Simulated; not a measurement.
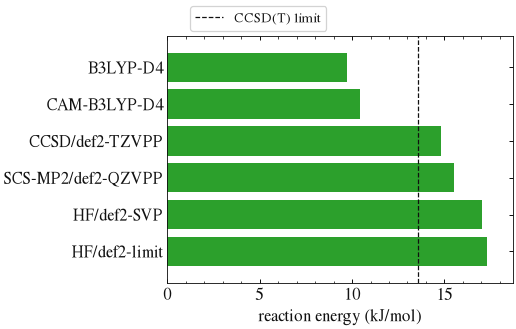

Electronic reaction energy of CH₇AlSi₂ (C[SiH]1[AlH][SiH2]1) + CH₃F (CF) → CH₆AlFSi₂ (FC[SiH]1[AlH][SiH2]1) + CH₄ (C) (SMILES in brackets) at several levels (functionals in def2-TZVPP unless a basis is named), isolated molecules at PBE0-D4 triple-zeta geometries, minima by their frequencies, no zero-point or thermal terms. The line is frozen-core CCSD(T) at the basis limit (MP2 extrapolated from triple and quadruple zeta, plus CCSD(T) less MP2 in a smaller set). The distance of CCSD/def2-TZVPP, SCS-MP2/def2-QZVPP and HF/def2-SVP to the limit includes basis error.

**What range do the values span, the line included?**

From 9.7 kJ/mol (B3LYP-D4) to 17.3 kJ/mol (HF/def2-limit).

**Give the values.**

```csv
level,kJ/mol,less CCSD(T) limit
B3LYP-D4,9.7,−3.8
CAM-B3LYP-D4,10.4,−3.1
CCSD/def2-TZVPP,14.8,1.3
SCS-MP2/def2-QZVPP,15.5,2.0
HF/def2-SVP,17.0,3.5
HF/def2-limit,17.3,3.7
CCSD(T) limit,13.6,0.0
```

Known limits of this run: one conformer of each flexible molecule.
